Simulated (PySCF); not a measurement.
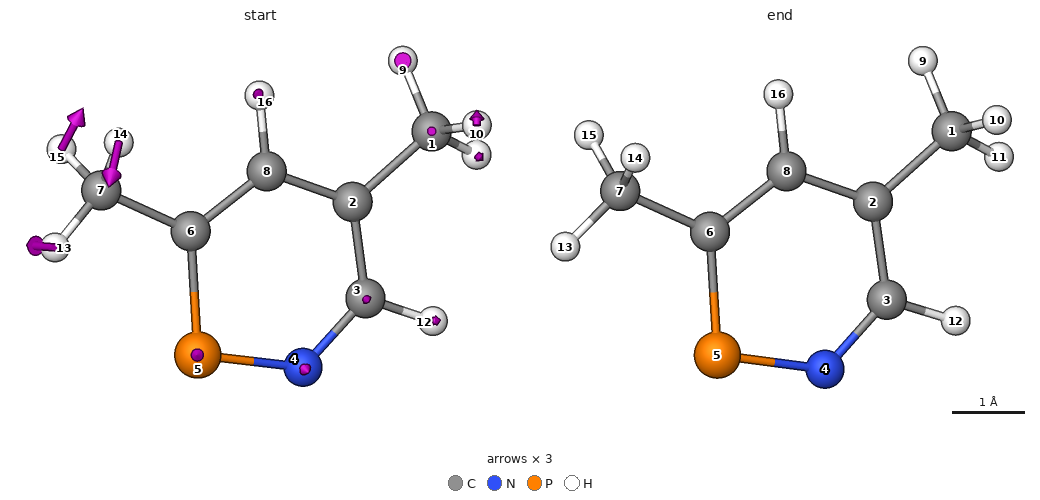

The structure of C$_{6}$H$_{8}$NP before (left) and after (right) a relaxation, at one scale. The purple arrows give the displacements, 3 times their true length.

Style: ball-and-stick. Shown at a tilt.

The start comes from GFN2-xTB.

Theory: PBE0-D3(BJ)/def2-SVP geometry optimisation, gas phase in PySCF 2.14.0, density-fitted response routines. 

Q: Describe what moved and what it gained.

A: Over 8 geometry steps the energy falls by 0.069 eV. The atom that moves furthest after the best rigid fit is H14 (0.27 Å). By element the largest moves are H 0.27 Å, P 0.06 Å, N 0.06 Å, C 0.03 Å. Near-neighbour distances that change, for instance: N4–P5 1.611 → 1.650 Å, C2–C3 1.390 → 1.409 Å, C6–C8 1.383 → 1.399 Å, P5–C6 1.761 → 1.746 Å. The run took 81 s on 1 thread of Arm Neoverse V2, with other jobs on the host.
